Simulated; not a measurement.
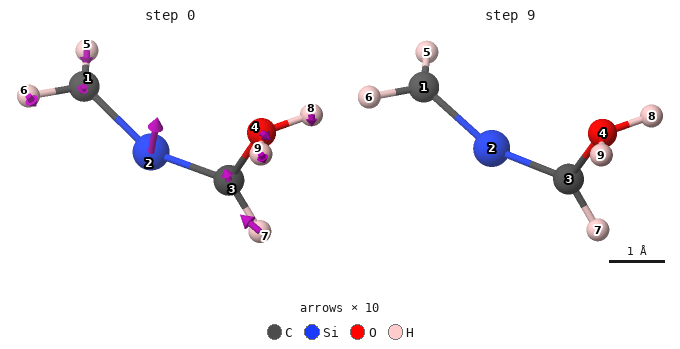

The structure of C2H5OSi (charge +1) before (left) and after (right) a relaxation, at one scale. The purple arrows give the displacements, 10 times their true length.

A ball-and-stick model, seen from a free direction.



Method: RKS PBE0-D4/def2-TZVP.

The input:
```yaml
crystal:
  periodic: [false, false, false]
  atoms:
    - {symbol: C, position_ang: [-0.397713, 2.053334, -0.880655]}
    - {symbol: Si, position_ang: [0.144312, 0.414208, -0.940051]}
    - {symbol: C, position_ang: [0.388842, -1.094887, -0.130944]}
    - {symbol: O, position_ang: [0.011294, -1.232903, 1.301076]}
    - {symbol: H, position_ang: [0.348646, 2.868152, -0.837353]}
    - {symbol: H, position_ang: [-1.365217, 2.319383, -1.345399]}
    - {symbol: H, position_ang: [0.807272, -2.024724, -0.541774]}
    - {symbol: H, position_ang: [0.772783, -1.414146, 1.905914]}
    - {symbol: H, position_ang: [-0.710220, -1.888418, 1.469186]}
basis:
  gaussian: {orbitals: def2-TZVP}
total_charge: 1
hamiltonian: {xc: pbe0, dispersion: d4}
relax: {f_tol: 0.005, max_steps: 200}
```

Run as
```bash
dft run in.yaml --threads 2 --pin off --events-out ev --progress --plain --max-ram 4352MiB
```

Summarise the run.

Answer. The atom that moves furthest after the best rigid fit is Si2 (0.082 Å). By element the largest moves are Si 0.082 Å, H 0.049 Å, C 0.025 Å, O 0.022 Å. Among the contacts that change: C1–Si2 1.727 → 1.698 Å, Si2–C3 1.730 → 1.707 Å, C3–H7 1.099 → 1.080 Å, C1–H5 1.106 → 1.087 Å. Among the angles between lasting bonds that change: C1–Si2–C3 148.9° → 154.1°. After 9 geometry steps the energy has fallen by 0.049 eV. Largest force component: 0.57 eV/Å at the start, 0.0039 eV/Å at the end.

Timing: the PBE0-D4/def2-TZVP run behind this (9 atoms in its input) took 18 s of wall time on 2 threads of Intel Xeon 6975P-C. The host was shared with other jobs. The program was a development build.
